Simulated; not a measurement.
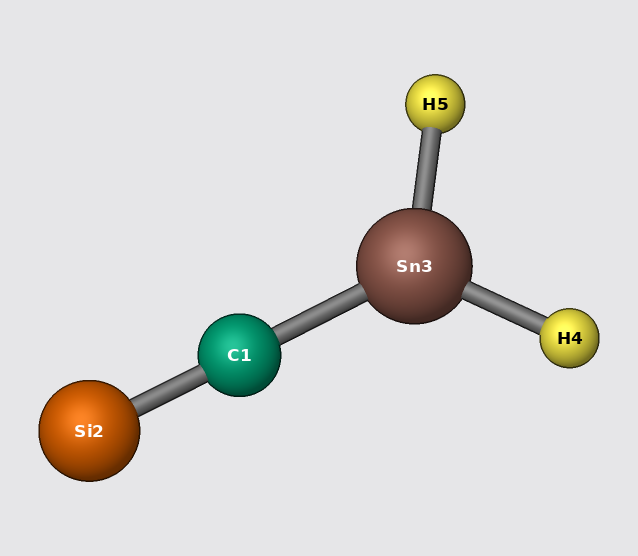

The questions are on Mulliken charges. Computed geometry: PBE-D4/def2-SVP optimisation. No frequency run is at hand to confirm it as a minimum. Method: RKS PBE-D4/def2-SVP, core potentials on Sn.

List the Mulliken charges.

```tsv
atom	value (e)
C1	−0.28
Si2	0.07
Sn3	0.31
H4	−0.05
H5	−0.05
```

Mulliken values depend strongly on the basis set and can even reverse the polarity of a bond.

Run time: the run behind this (5 atoms in its input) took 12 s of wall time on 2 threads of Arm Neoverse V2. The host was shared, and the program was a development build.
